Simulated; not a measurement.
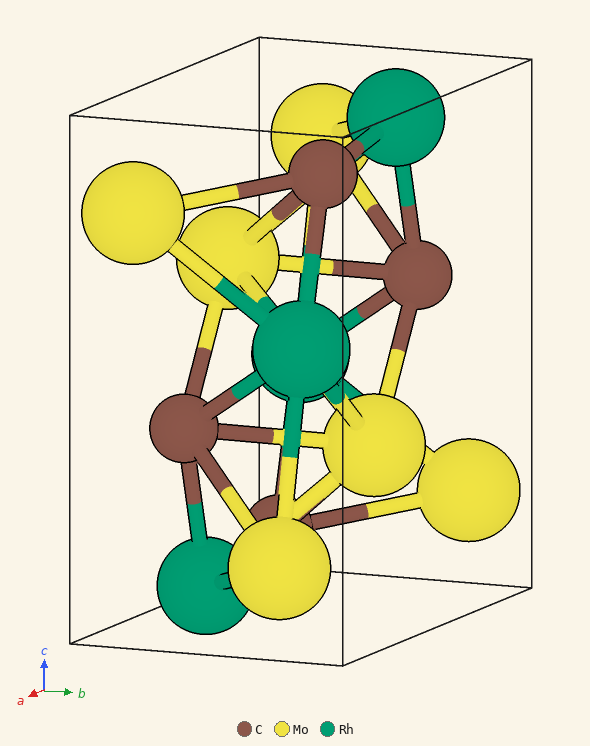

The crystal in a ball-and-stick representation, seen slightly off an axis. The wireframe shows the simulation cell.

```
CELL_PARAMETERS angstrom
5.57190 0.00000 0.00000
0.00000 3.55742 0.00000
0.00000 0.00000 6.41070
ATOMIC_POSITIONS crystal
C 0.75670 0.25000 0.38230
C 0.74330 0.75000 0.88230
C 0.25670 0.25000 0.11770
C 0.24330 0.75000 0.61770
Mo 0.02620 0.25000 0.82950
Mo 0.47380 0.75000 0.32950
Mo 0.52620 0.25000 0.67050
Mo 0.97380 0.75000 0.17050
Rh 0.14180 0.25000 0.43250
Rh 0.35820 0.75000 0.93250
Rh 0.64180 0.25000 0.06750
Rh 0.85820 0.75000 0.56750
```

Theory: DFT, PAW plane waves, PBEsol. Numerical settings: a 420 eV plane-wave basis, the zone sampled with 6×9×5 points, Gaussian smearing of 0.16 eV, no spin polarisation. The pressure of the cell is 17 GPa.

Question: List the Bader charges.

Answer: Mo +1.02 e; Rh -0.09 e; C -0.92 e.

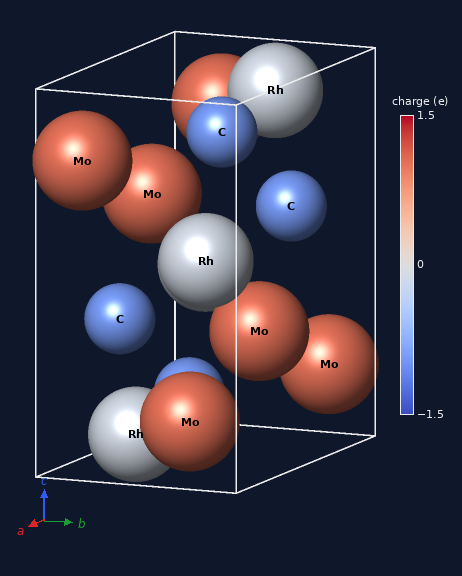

The atoms coloured by those charges.

What is drawn is a generated cell, made by putting these elements into a known structure type (the compound may or may not exist in this form); it hasn't been relaxed. The program was used for an electronic-structure calculation on it.

At this level of theory the cell isn't at rest (compressed, at 17 GPa and force components up to 1.4 eV/Å), so its distances can differ from those at equilibrium, the more so the softer the solid.

The run behind this (12 atoms in its input) needed 2.8 min on one thread (processor not recorded). The program was a development build.
